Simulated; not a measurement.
Molecular dynamics, with input and output: BHF2 (part 1 of 4)

The run: molecular dynamics of BHF2. Method and program: RKS r2SCAN-D4/def2-SVPD.

It belongs to a series of runs on one base structure; here: dynamics from the highest image of the converged band. Figures and captions count atoms from 1; the log counts them from 0 in places.

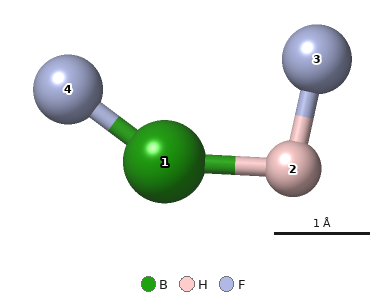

Figure 1. The structure as given in the input (ball-and-stick view, seen on its broad side; atoms are numbered from 1 in the order of the input). Bond lengths as drawn: B–F 1.27 Å, B–H 1.35 Å and F–H 1.18 Å.

Input file
```yaml
crystal:
  periodic: [false, false, false]
  atoms:
    - { symbol: B, position_ang: [-0.347966, -1.0e-06, 0.347475] }
    - { symbol: H, position_ang: [0.835865, 2.0e-06, 1.003321] }
    - { symbol: F, position_ang: [1.565332, -1.0e-06, 0.079225] }
    - { symbol: F, position_ang: [-0.929531, 1.0e-06, -0.781221] }
basis:
  gaussian: { orbitals: def2-SVPD }
hamiltonian:
  xc: r2scan
  dispersion: d4
md:
  timestep: 0.5
  n_steps: 200
  ensemble: nve
  temperature: 300.0
  initial_velocities: maxwell_boltzmann
  seed: 7351
```

Machine: 1 thread of Arm Neoverse V2, 24 GiB of memory available, shared host.

Run as:
```bash
dft run input.yaml --threads 1 --pin off --max-ram 2048MiB --backend cpu --events-out ev --progress --plain --runs-dir out
```

Output
```
Engine: dft, aarch64-unknown-linux-gnu
Functional definition: r2SCAN
  parameter k0 = 0.174
  parameter k1 = 0.065
  parameter a1 = 4.9479
  exchange = r2scan_x(k0 = k0, k1 = k1, a1 = a1)
  correlation = r2scan_c
593 factors; their error is unknown
mean field evaluation 1: about -6114.8384 eV, gradient 4.1e1 eV
mean field evaluation 2: about -6080.6624 eV, gradient 1.4e2 eV
mean field evaluation 4: about -6117.4024 eV, gradient 1.2e1 eV
mean field evaluation 8: about -6117.6235 eV, gradient 1.2e-1 eV
mean field evaluation 16: about -6117.6235 eV, gradient 6.2e-6 eV
mean field -6117.62350780 eV, -224.8185172374 hartree, gradient 6.2e-6 eV, S^2 0.000000; 0 other end points of the search recorded, 0 dependent functions left out
the calculation of the forces begins
reference -6117.62352029 eV, -224.8185176964 hartree; 12, 12 occupied and 62, 62 virtual orbitals, 593 factors
md step     0: t =     0.00 fs  T =   300.0 K  F+E_penalty+E_count = -6117.63053603 eV  E_kin = 0.077556 eV  conserved = -6117.55298003 eV  (30 SCF iters)
these checks for a lower state are left out or cut short: starts, cluster_reference, orbital_swaps, neighbouring_geometries, increment
593 factors; their error is unknown
mean field -6117.62130271 eV, -224.8184362020 hartree, gradient 1.7e-5 eV, S^2 0.000000; 0 other end points of the search recorded, 0 dependent functions left out
the calculation of the forces begins
reference -6117.62131520 eV, -224.8184366608 hartree; 12, 12 occupied and 62, 62 virtual orbitals, 593 factors
md step     1: t =     0.50 fs  T =   291.6 K  F+E_penalty+E_count = -6117.62833928 eV  E_kin = 0.075391 eV  conserved = -6117.55294794 eV  (32 SCF iters)
[... from here on the SCF iterations and repeated set-up lines of each step are left out, up to the last step ...]
md step     2: t =     1.00 fs  T =   267.4 K  F+E_penalty+E_count = -6117.62201964 eV  E_kin = 0.069136 eV  conserved = -6117.55288393 eV  (33 SCF iters)
md step     3: t =     1.50 fs  T =   231.1 K  F+E_penalty+E_count = -6117.61253858 eV  E_kin = 0.059739 eV  conserved = -6117.55279962 eV  (32 SCF iters)
md step     4: t =     2.00 fs  T =   187.5 K  F+E_penalty+E_count = -6117.60119126 eV  E_kin = 0.048484 eV  conserved = -6117.55270736 eV  (33 SCF iters)
md step     5: t =     2.50 fs  T =   142.3 K  F+E_penalty+E_count = -6117.58941279 eV  E_kin = 0.036794 eV  conserved = -6117.55261837 eV  (32 SCF iters)
md step     6: t =     3.00 fs  T =   100.8 K  F+E_penalty+E_count = -6117.57859843 eV  E_kin = 0.026056 eV  conserved = -6117.55254203 eV  (33 SCF iters)
md step     7: t =     3.50 fs  T =    67.6 K  F+E_penalty+E_count = -6117.56995432 eV  E_kin = 0.017469 eV  conserved = -6117.55248490 eV  (33 SCF iters)
md step     8: t =     4.00 fs  T =    46.2 K  F+E_penalty+E_count = -6117.56438765 eV  E_kin = 0.011936 eV  conserved = -6117.55245128 eV  (32 SCF iters)
md step     9: t =     4.50 fs  T =    38.6 K  F+E_penalty+E_count = -6117.56243426 eV  E_kin = 0.009991 eV  conserved = -6117.55244328 eV  (33 SCF iters)
md step    10: t =     5.00 fs  T =    45.5 K  F+E_penalty+E_count = -6117.56422182 eV  E_kin = 0.011761 eV  conserved = -6117.55246117 eV  (33 SCF iters)
md step    11: t =     5.50 fs  T =    65.6 K  F+E_penalty+E_count = -6117.56946534 eV  E_kin = 0.016962 eV  conserved = -6117.55250336 eV  (34 SCF iters)
md step    12: t =     6.00 fs  T =    96.4 K  F+E_penalty+E_count = -6117.57749376 eV  E_kin = 0.024927 eV  conserved = -6117.55256645 eV  (33 SCF iters)
md step    13: t =     6.50 fs  T =   134.1 K  F+E_penalty+E_count = -6117.58730765 eV  E_kin = 0.034662 eV  conserved = -6117.55264516 eV  (32 SCF iters)
md step    14: t =     7.00 fs  T =   173.8 K  F+E_penalty+E_count = -6117.59766879 eV  E_kin = 0.044937 eV  conserved = -6117.55273179 eV  (32 SCF iters)
md step    15: t =     7.50 fs  T =   210.5 K  F+E_penalty+E_count = -6117.60722448 eV  E_kin = 0.054408 eV  conserved = -6117.55281684 eV  (33 SCF iters)
md step    16: t =     8.00 fs  T =   238.9 K  F+E_penalty+E_count = -6117.61466221 eV  E_kin = 0.061773 eV  conserved = -6117.55288926 eV  (32 SCF iters)
md step    17: t =     8.50 fs  T =   255.1 K  F+E_penalty+E_count = -6117.61888601 eV  E_kin = 0.065948 eV  conserved = -6117.55293765 eV  (32 SCF iters)
md step    18: t =     9.00 fs  T =   256.2 K  F+E_penalty+E_count = -6117.61919451 eV  E_kin = 0.066242 eV  conserved = -6117.55295209 eV  (29 SCF iters)
md step    19: t =     9.50 fs  T =   241.8 K  F+E_penalty+E_count = -6117.61543257 eV  E_kin = 0.062506 eV  conserved = -6117.55292633 eV  (32 SCF iters)
md step    20: t =    10.00 fs  T =   213.6 K  F+E_penalty+E_count = -6117.60808249 eV  E_kin = 0.055222 eV  conserved = -6117.55286001 eV  (32 SCF iters)
md step    21: t =    10.50 fs  T =   176.0 K  F+E_penalty+E_count = -6117.59826000 eV  E_kin = 0.045499 eV  conserved = -6117.55276057 eV  (31 SCF iters)
md step    22: t =    11.00 fs  T =   135.2 K  F+E_penalty+E_count = -6117.58758947 eV  E_kin = 0.034946 eV  conserved = -6117.55264332 eV  (32 SCF iters)
md step    23: t =    11.50 fs  T =    98.4 K  F+E_penalty+E_count = -6117.57795777 eV  E_kin = 0.025428 eV  conserved = -6117.55252962 eV  (31 SCF iters)
md step    24: t =    12.00 fs  T =    72.5 K  F+E_penalty+E_count = -6117.57117727 eV  E_kin = 0.018734 eV  conserved = -6117.55244289 eV  (32 SCF iters)
md step    25: t =    12.50 fs  T =    62.7 K  F+E_penalty+E_count = -6117.56862160 eV  E_kin = 0.016219 eV  conserved = -6117.55240287 eV  (33 SCF iters)
md step    26: t =    13.00 fs  T =    71.6 K  F+E_penalty+E_count = -6117.57092181 eV  E_kin = 0.018502 eV  conserved = -6117.55241998 eV  (32 SCF iters)
md step    27: t =    13.50 fs  T =    97.9 K  F+E_penalty+E_count = -6117.57780798 eV  E_kin = 0.025316 eV  conserved = -6117.55249193 eV  (31 SCF iters)
md step    28: t =    14.00 fs  T =   137.5 K  F+E_penalty+E_count = -6117.58814816 eV  E_kin = 0.035544 eV  conserved = -6117.55260372 eV  (31 SCF iters)
md step    29: t =    14.50 fs  T =   183.5 K  F+E_penalty+E_count = -6117.60018186 eV  E_kin = 0.047450 eV  conserved = -6117.55273171 eV  (30 SCF iters)
md step    30: t =    15.00 fs  T =   228.4 K  F+E_penalty+E_count = -6117.61188874 eV  E_kin = 0.059039 eV  conserved = -6117.55284952 eV  (30 SCF iters)
md step    31: t =    15.50 fs  T =   264.8 K  F+E_penalty+E_count = -6117.62139968 eV  E_kin = 0.068465 eV  conserved = -6117.55293441 eV  (30 SCF iters)
md step    32: t =    16.00 fs  T =   287.7 K  F+E_penalty+E_count = -6117.62735443 eV  E_kin = 0.074383 eV  conserved = -6117.55297159 eV  (30 SCF iters)
md step    33: t =    16.50 fs  T =   294.7 K  F+E_penalty+E_count = -6117.62913767 eV  E_kin = 0.076182 eV  conserved = -6117.55295596 eV  (31 SCF iters)
md step    34: t =    17.00 fs  T =   286.5 K  F+E_penalty+E_count = -6117.62696484 eV  E_kin = 0.074073 eV  conserved = -6117.55289151 eV  (31 SCF iters)
md step    35: t =    17.50 fs  T =   267.0 K  F+E_penalty+E_count = -6117.62182609 eV  E_kin = 0.069037 eV  conserved = -6117.55278886 eV  (31 SCF iters)
md step    36: t =    18.00 fs  T =   242.4 K  F+E_penalty+E_count = -6117.61532387 eV  E_kin = 0.062662 eV  conserved = -6117.55266222 eV  (31 SCF iters)
md step    37: t =    18.50 fs  T =   220.2 K  F+E_penalty+E_count = -6117.60945076 eV  E_kin = 0.056924 eV  conserved = -6117.55252673 eV  (27 SCF iters)
md step    38: t =    19.00 fs  T =   208.7 K  F+E_penalty+E_count = -6117.60635033 eV  E_kin = 0.053954 eV  conserved = -6117.55239617 eV  (32 SCF iters)
md step    39: t =    19.50 fs  T =   215.9 K  F+E_penalty+E_count = -6117.60809694 eV  E_kin = 0.055815 eV  conserved = -6117.55228151 eV  (31 SCF iters)
md step    40: t =    20.00 fs  T =   248.8 K  F+E_penalty+E_count = -6117.61651873 eV  E_kin = 0.064328 eV  conserved = -6117.55219041 eV  (32 SCF iters)
md step    41: t =    20.50 fs  T =   313.1 K  F+E_penalty+E_count = -6117.63307425 eV  E_kin = 0.080947 eV  conserved = -6117.55212730 eV  (31 SCF iters)
md step    42: t =    21.00 fs  T =   412.7 K  F+E_penalty+E_count = -6117.65878315 eV  E_kin = 0.106689 eV  conserved = -6117.55209393 eV  (31 SCF iters)
md step    43: t =    21.50 fs  T =   549.7 K  F+E_penalty+E_count = -6117.69420501 eV  E_kin = 0.142115 eV  conserved = -6117.55208984 eV  (32 SCF iters)
md step    44: t =    22.00 fs  T =   724.7 K  F+E_penalty+E_count = -6117.73946080 eV  E_kin = 0.187348 eV  conserved = -6117.55211232 eV  (32 SCF iters)
md step    45: t =    22.50 fs  T =   936.7 K  F+E_penalty+E_count = -6117.79429926 eV  E_kin = 0.242144 eV  conserved = -6117.55215523 eV  (31 SCF iters)
md step    46: t =    23.00 fs  T =  1183.8 K  F+E_penalty+E_count = -6117.85822815 eV  E_kin = 0.306023 eV  conserved = -6117.55220508 eV  (30 SCF iters)
md step    47: t =    23.50 fs  T =  1464.2 K  F+E_penalty+E_count = -6117.93076622 eV  E_kin = 0.378533 eV  conserved = -6117.55223341 eV  (30 SCF iters)
md step    48: t =    24.00 fs  T =  1778.3 K  F+E_penalty+E_count = -6118.01190849 eV  E_kin = 0.459717 eV  conserved = -6117.55219196 eV  (30 SCF iters)
md step    49: t =    24.50 fs  T =  2130.7 K  F+E_penalty+E_count = -6118.10285660 eV  E_kin = 0.550837 eV  conserved = -6117.55201936 eV  (29 SCF iters)
md step    50: t =    25.00 fs  T =  2534.6 K  F+E_penalty+E_count = -6118.20690406 eV  E_kin = 0.655236 eV  conserved = -6117.55166816 eV  (29 SCF iters)
md step    51: t =    25.50 fs  T =  3012.6 K  F+E_penalty+E_count = -6118.32998379 eV  E_kin = 0.778810 eV  conserved = -6117.55117411 eV  (29 SCF iters)
md step    52: t =    26.00 fs  T =  3594.3 K  F+E_penalty+E_count = -6118.47994000 eV  E_kin = 0.929197 eV  conserved = -6117.55074273 eV  (28 SCF iters)
md step    53: t =    26.50 fs  T =  4305.0 K  F+E_penalty+E_count = -6118.66363109 eV  E_kin = 1.112924 eV  conserved = -6117.55070681 eV  (28 SCF iters, 3 dispersion substeps)
md step    54: t =    27.00 fs  T =  5148.5 K  F+E_penalty+E_count = -6118.88233724 eV  E_kin = 1.330983 eV  conserved = -6117.55135441 eV  (27 SCF iters, 3 dispersion substeps)
md step    55: t =    27.50 fs  T =  6093.5 K  F+E_penalty+E_count = -6119.12798465 eV  E_kin = 1.575285 eV  conserved = -6117.55269932 eV  (26 SCF iters, 3 dispersion substeps)
md step    56: t =    28.00 fs  T =  7074.6 K  F+E_penalty+E_count = -6119.38331340 eV  E_kin = 1.828918 eV  conserved = -6117.55439522 eV  (28 SCF iters, 3 dispersion substeps)
md step    57: t =    28.50 fs  T =  8010.3 K  F+E_penalty+E_count = -6119.62674761 eV  E_kin = 2.070811 eV  conserved = -6117.55593649 eV  (28 SCF iters, 3 dispersion substeps)
md step    58: t =    29.00 fs  T =  8828.1 K  F+E_penalty+E_count = -6119.83917963 eV  E_kin = 2.282229 eV  conserved = -6117.55695100 eV  (28 SCF iters, 3 dispersion substeps)
md step    59: t =    29.50 fs  T =  9482.9 K  F+E_penalty+E_count = -6120.00885638 eV  E_kin = 2.451521 eV  conserved = -6117.55733514 eV  (29 SCF iters, 3 dispersion substeps)
md step    60: t =    30.00 fs  T =  9962.3 K  F+E_penalty+E_count = -6120.13265388 eV  E_kin = 2.575458 eV  conserved = -6117.55719585 eV  (29 SCF iters, 3 dispersion substeps)
md step    61: t =    30.50 fs  T = 10280.4 K  F+E_penalty+E_count = -6120.21442850 eV  E_kin = 2.657701 eV  conserved = -6117.55672785 eV  (28 SCF iters, 3 dispersion substeps)
md step    62: t =    31.00 fs  T = 10467.5 K  F+E_penalty+E_count = -6120.26218489 eV  E_kin = 2.706052 eV  conserved = -6117.55613301 eV  (28 SCF iters, 3 dispersion substeps)
md step    63: t =    31.50 fs  T = 10559.1 K  F+E_penalty+E_count = -6120.28531122 eV  E_kin = 2.729737 eV  conserved = -6117.55557400 eV  (28 SCF iters, 3 dispersion substeps)
md step    64: t =    32.00 fs  T = 10587.8 K  F+E_penalty+E_count = -6120.29229136 eV  E_kin = 2.737171 eV  conserved = -6117.55512067 eV  (29 SCF iters, 3 dispersion substeps)
md step    65: t =    32.50 fs  T = 10579.4 K  F+E_penalty+E_count = -6120.28979491 eV  E_kin = 2.734996 eV  conserved = -6117.55479903 eV  (29 SCF iters, 3 dispersion substeps)
md step    66: t =    33.00 fs  T = 10552.1 K  F+E_penalty+E_count = -6120.28258334 eV  E_kin = 2.727935 eV  conserved = -6117.55464822 eV  (29 SCF iters, 3 dispersion substeps)
md step    67: t =    33.50 fs  T = 10515.3 K  F+E_penalty+E_count = -6120.27306799 eV  E_kin = 2.718422 eV  conserved = -6117.55464599 eV  (29 SCF iters, 3 dispersion substeps)
md step    68: t =    34.00 fs  T = 10469.8 K  F+E_penalty+E_count = -6120.26146104 eV  E_kin = 2.706652 eV  conserved = -6117.55480917 eV  (31 SCF iters, 3 dispersion substeps)
md step    69: t =    34.50 fs  T = 10408.6 K  F+E_penalty+E_count = -6120.24590729 eV  E_kin = 2.690823 eV  conserved = -6117.55508447 eV  (29 SCF iters, 3 dispersion substeps)
md step    70: t =    35.00 fs  T = 10318.4 K  F+E_penalty+E_count = -6120.22300628 eV  E_kin = 2.667515 eV  conserved = -6117.55549173 eV  (29 SCF iters, 3 dispersion substeps)
md step    71: t =    35.50 fs  T = 10181.6 K  F+E_penalty+E_count = -6120.18807774 eV  E_kin = 2.632144 eV  conserved = -6117.55593403 eV  (30 SCF iters, 3 dispersion substeps)
md step    72: t =    36.00 fs  T =  9978.6 K  F+E_penalty+E_count = -6120.13608888 eV  E_kin = 2.579675 eV  conserved = -6117.55641352 eV  (31 SCF iters, 3 dispersion substeps)
md step    73: t =    36.50 fs  T =  9692.3 K  F+E_penalty+E_count = -6120.06241373 eV  E_kin = 2.505651 eV  conserved = -6117.55676266 eV  (26 SCF iters, 3 dispersion substeps)
md step    74: t =    37.00 fs  T =  9313.1 K  F+E_penalty+E_count = -6119.96454859 eV  E_kin = 2.407615 eV  conserved = -6117.55693359 eV  (31 SCF iters, 3 dispersion substeps)
md step    75: t =    37.50 fs  T =  8845.8 K  F+E_penalty+E_count = -6119.84355658 eV  E_kin = 2.286817 eV  conserved = -6117.55673908 eV  (32 SCF iters, 3 dispersion substeps)
md step    76: t =    38.00 fs  T =  8315.9 K  F+E_penalty+E_count = -6119.70599083 eV  E_kin = 2.149823 eV  conserved = -6117.55616781 eV  (31 SCF iters, 3 dispersion substeps)
md step    77: t =    38.50 fs  T =  7771.4 K  F+E_penalty+E_count = -6119.56432123 eV  E_kin = 2.009062 eV  conserved = -6117.55525874 eV  (31 SCF iters, 3 dispersion substeps)
md step    78: t =    39.00 fs  T =  7277.4 K  F+E_penalty+E_count = -6119.43568333 eV  E_kin = 1.881365 eV  conserved = -6117.55431830 eV  (30 SCF iters, 3 dispersion substeps)
md step    79: t =    39.50 fs  T =  6900.0 K  F+E_penalty+E_count = -6119.33766348 eV  E_kin = 1.783784 eV  conserved = -6117.55387980 eV  (29 SCF iters, 3 dispersion substeps)
md step    80: t =    40.00 fs  T =  6676.2 K  F+E_penalty+E_count = -6119.28056207 eV  E_kin = 1.725938 eV  conserved = -6117.55462446 eV  (29 SCF iters, 3 dispersion substeps)
md step    81: t =    40.50 fs  T =  6576.5 K  F+E_penalty+E_count = -6119.25724549 eV  E_kin = 1.700153 eV  conserved = -6117.55709259 eV  (28 SCF iters, 3 dispersion substeps)
md step    82: t =    41.00 fs  T =  6483.6 K  F+E_penalty+E_count = -6119.23732856 eV  E_kin = 1.676146 eV  conserved = -6117.56118257 eV  (28 SCF iters, 3 dispersion substeps)
md step    83: t =    41.50 fs  T =  6213.3 K  F+E_penalty+E_count = -6119.17150554 eV  E_kin = 1.606270 eV  conserved = -6117.56523584 eV  (28 SCF iters, 3 dispersion substeps)
md step    84: t =    42.00 fs  T =  5628.9 K  F+E_penalty+E_count = -6119.02026994 eV  E_kin = 1.455188 eV  conserved = -6117.56508185 eV  (30 SCF iters, 3 dispersion substeps)
md step    85: t =    42.50 fs  T =  4879.7 K  F+E_penalty+E_count = -6118.81697942 eV  E_kin = 1.261500 eV  conserved = -6117.55547961 eV  (28 SCF iters, 3 dispersion substeps)
md step    86: t =    43.00 fs  T =  4610.2 K  F+E_penalty+E_count = -6118.73130580 eV  E_kin = 1.191817 eV  conserved = -6117.53948862 eV  (28 SCF iters, 3 dispersion substeps)
md step    87: t =    43.50 fs  T =  5665.8 K  F+E_penalty+E_count = -6119.00035661 eV  E_kin = 1.464732 eV  conserved = -6117.53562501 eV  (27 SCF iters, 3 dispersion substeps)
md step    88: t =    44.00 fs  T =  8197.0 K  F+E_penalty+E_count = -6119.67232486 eV  E_kin = 2.119097 eV  conserved = -6117.55322805 eV  (27 SCF iters, 3 dispersion substeps)
md step    89: t =    44.50 fs  T = 11293.8 K  F+E_penalty+E_count = -6120.49345294 eV  E_kin = 2.919663 eV  conserved = -6117.57378985 eV  (28 SCF iters, 3 dispersion substeps)
md step    90: t =    45.00 fs  T = 13802.8 K  F+E_penalty+E_count = -6121.14962878 eV  E_kin = 3.568297 eV  conserved = -6117.58133175 eV  (28 SCF iters, 3 dispersion substeps)
md step    91: t =    45.50 fs  T = 15152.5 K  F+E_penalty+E_count = -6121.49520551 eV  E_kin = 3.917231 eV  conserved = -6117.57797405 eV  (24 SCF iters, 3 dispersion substeps)
md step    92: t =    46.00 fs  T = 15376.3 K  F+E_penalty+E_count = -6121.54608444 eV  E_kin = 3.975079 eV  conserved = -6117.57100542 eV  (28 SCF iters, 3 dispersion substeps)
md step    93: t =    46.50 fs  T = 14771.8 K  F+E_penalty+E_count = -6121.38327103 eV  E_kin = 3.818800 eV  conserved = -6117.56447127 eV  (28 SCF iters, 3 dispersion substeps)
md step    94: t =    47.00 fs  T = 13660.5 K  F+E_penalty+E_count = -6121.09101175 eV  E_kin = 3.531518 eV  conserved = -6117.55949418 eV  (30 SCF iters, 3 dispersion substeps)
md step    95: t =    47.50 fs  T = 12298.0 K  F+E_penalty+E_count = -6120.73527892 eV  E_kin = 3.179286 eV  conserved = -6117.55599300 eV  (30 SCF iters, 3 dispersion substeps)
md step    96: t =    48.00 fs  T = 10869.7 K  F+E_penalty+E_count = -6120.36369365 eV  E_kin = 2.810028 eV  conserved = -6117.55366542 eV  (29 SCF iters, 3 dispersion substeps)
md step    97: t =    48.50 fs  T =  9500.7 K  F+E_penalty+E_count = -6120.00833121 eV  E_kin = 2.456128 eV  conserved = -6117.55220342 eV  (30 SCF iters, 3 dispersion substeps)
md step    98: t =    49.00 fs  T =  8269.2 K  F+E_penalty+E_count = -6119.68915247 eV  E_kin = 2.137753 eV  conserved = -6117.55139916 eV  (29 SCF iters, 3 dispersion substeps)
md step    99: t =    49.50 fs  T =  7217.2 K  F+E_penalty+E_count = -6119.41690232 eV  E_kin = 1.865797 eV  conserved = -6117.55110504 eV  (29 SCF iters, 3 dispersion substeps)
md step   100: t =    50.00 fs  T =  6359.0 K  F+E_penalty+E_count = -6119.19510969 eV  E_kin = 1.643939 eV  conserved = -6117.55117093 eV  (29 SCF iters, 3 dispersion substeps)
md step   101: t =    50.50 fs  T =  5688.7 K  F+E_penalty+E_count = -6119.02209528 eV  E_kin = 1.470635 eV  conserved = -6117.55146000 eV  (30 SCF iters, 3 dispersion substeps)
md step   102: t =    51.00 fs  T =  5187.7 K  F+E_penalty+E_count = -6118.89295344 eV  E_kin = 1.341117 eV  conserved = -6117.55183621 eV  (29 SCF iters, 3 dispersion substeps)
md step   103: t =    51.50 fs  T =  4832.6 K  F+E_penalty+E_count = -6118.80150012 eV  E_kin = 1.249312 eV  conserved = -6117.55218807 eV  (30 SCF iters, 3 dispersion substeps)
md step   104: t =    52.00 fs  T =  4601.1 K  F+E_penalty+E_count = -6118.74191958 eV  E_kin = 1.189485 eV  conserved = -6117.55243492 eV  (30 SCF iters, 3 dispersion substeps)
md step   105: t =    52.50 fs  T =  4477.0 K  F+E_penalty+E_count = -6118.70994668 eV  E_kin = 1.157406 eV  conserved = -6117.55254112 eV  (28 SCF iters, 3 dispersion substeps)
md step   106: t =    53.00 fs  T =  4452.2 K  F+E_penalty+E_count = -6118.70346821 eV  E_kin = 1.150971 eV  conserved = -6117.55249767 eV  (31 SCF iters, 3 dispersion substeps)
md step   107: t =    53.50 fs  T =  4526.8 K  F+E_penalty+E_count = -6118.72261806 eV  E_kin = 1.170280 eV  conserved = -6117.55233764 eV  (29 SCF iters, 3 dispersion substeps)
md step   108: t =    54.00 fs  T =  4708.8 K  F+E_penalty+E_count = -6118.76942267 eV  E_kin = 1.217324 eV  conserved = -6117.55209818 eV  (26 SCF iters, 3 dispersion substeps)
```

Cost: the r2SCAN-D4/def2-SVPD dynamics run behind this (4 atoms in its input) took 5.3 min (wall time) on one thread of Arm Neoverse V2. The machine was shared, so the time is rough. The program was a development build.
